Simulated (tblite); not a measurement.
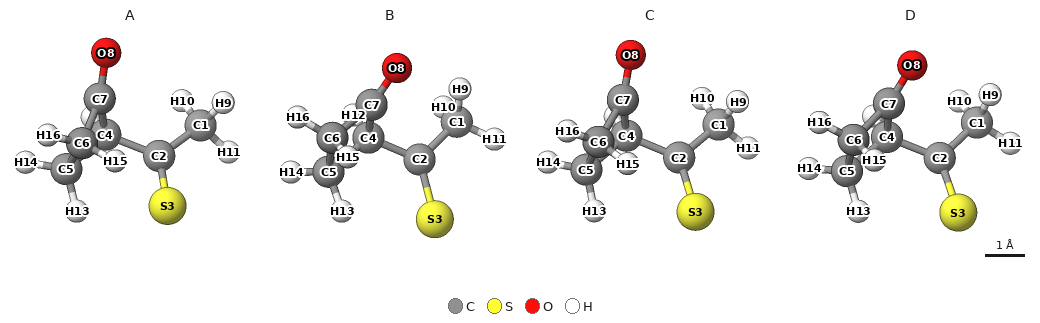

4 geometries from one relaxation of C6H8OS, in shuffled order. The picture is a ball-and-stick view, seen at a tilt.

All numbers below come from GFN2-xTB geometry optimisation, gas phase (tblite). 

> Put them in the order of the run, from the start to the converged end.

A, C, D, B. They are steps 0, 19, 42, 93, at +39.8 kcal/mol, +2.26 kcal/mol, +0.83 kcal/mol relative to the last. The largest move after the best rigid fit is that of O8, 0.92 Å. By element the largest moves are O 0.92 Å, H 0.84 Å, S 0.64 Å, C 0.39 Å. Near-neighbour distances that change, for instance: S3–C5 2.801 → 3.125 Å, C2–S3 1.436 → 1.626 Å, C1–H11 1.127 → 1.086 Å, C4–C7 1.501 → 1.538 Å. Bond angles that change, for instance: H15–C6–H16 115.4° → 108.4°, S3–C2–C4 116.6° → 122.6°, C5–C6–H16 110.5° → 116.0°. Among other motions, torsion angles change about C1–C2 by about 40°, C4–C7 by about 25°, C4–C5 by about 25°. Over 93 geometry steps the energy falls by 39.8 kcal/mol. Cost: 2 s on 1 thread of Intel(R) Xeon(R) Processor @ 2.50GHz, on a shared host.
